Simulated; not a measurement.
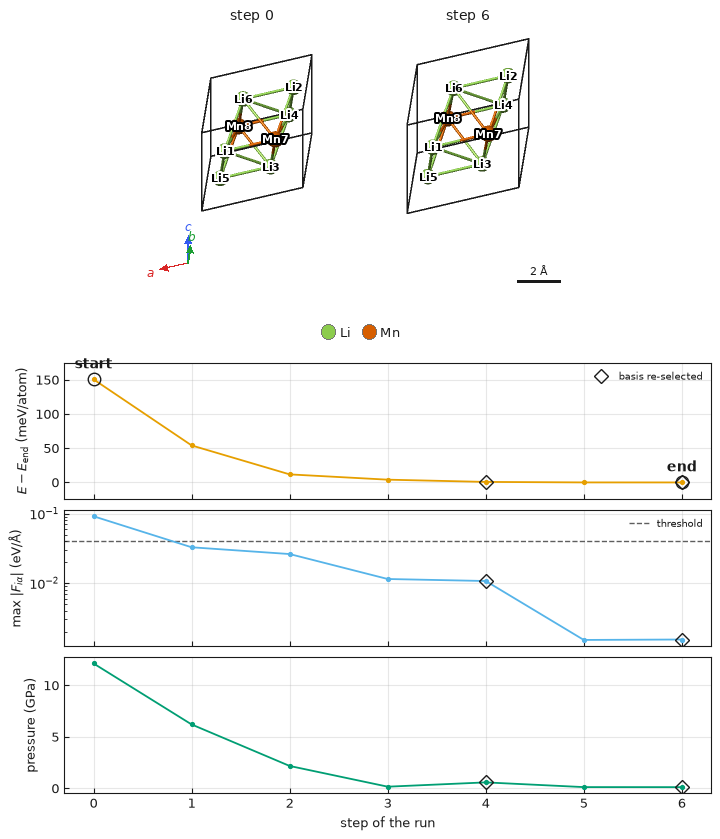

First and last geometry of a relaxation of crystalline Li3Mn (built on the Ni3Sn (D0_19)_194 type) (coarse preliminary run), with the history of the run. Style: ball-and-stick. Shown: the cell of the calculation, from a free direction.

Case: Ni3Sn (D0_19) type (P6_3/mmc, No. 194).

Method: DFT PBE, scalar-relativistic, plane waves, PAW. (plane-wave cutoff 420 eV; k-point mesh 6 × 6 × 4; occupations gaussian; smearing width 0.1 eV; collinear spin; cell and atoms relaxed; force threshold 0.04 eV/Å; at most 70 steps)

### What do the curves and the structures tell?

It converged. The largest moves relative to the cell, 0.039 Å, are those of Li1, Li2, Li3, Li4, Li5 and Li6. Li1 goes along [−1 −2 0]. Mn stays in place. The volume changes by +38.1 %, with a = b 5.243 → 5.797 Å (+10.6 %), c 4.208 → 4.754 Å (+13.0 %). Among the contacts that change: Li1–Li3 2.627 → 2.972 Å, Li1–Li2 2.594 → 2.932 Å, Li1–Mn8 2.590 → 2.883 Å, Li1–Mn7 2.621 → 2.899 Å. The space group stays P6_3/mmc (No. 194). After 4 accepted moves (6 points after the start) the energy has fallen by 151 meV per atom. Largest force component: 0.092 eV/Å at the start, 0.0015 eV/Å at the end. The pressure goes from 12.13 to 0.12 GPa. At 2 points the geometry stayed and the basis and grid were re-selected for the new cell (energy shift of 3.3 meV per atom at most each time). Cost: 48 s on 1 thread of Intel(R) Xeon(R) 6975P-C (Granite Rapids), on a shared host, peak memory 0.56 GiB.

```
step  E − E(0), meV/atom  largest force component, eV/Å  pressure, GPa  volume, Å³/atom                      note
   0                0.00                         0.0917          12.13           12.522                          
   1              -96.57                         0.0328           6.21           14.225                          
   2             -138.91                         0.0262           2.18           15.867                          
   3             -146.64                         0.0115           0.17           16.960                          
   4             -149.93                         0.0107           0.58           16.960  same geometry, new basis
   5             -150.66                         0.0015           0.13           17.293                          
   6             -150.69                         0.0015           0.12           17.293  same geometry, new basis
```

Limits of the set-up: the k-point mesh may be coarse for a cell with partly filled bands.
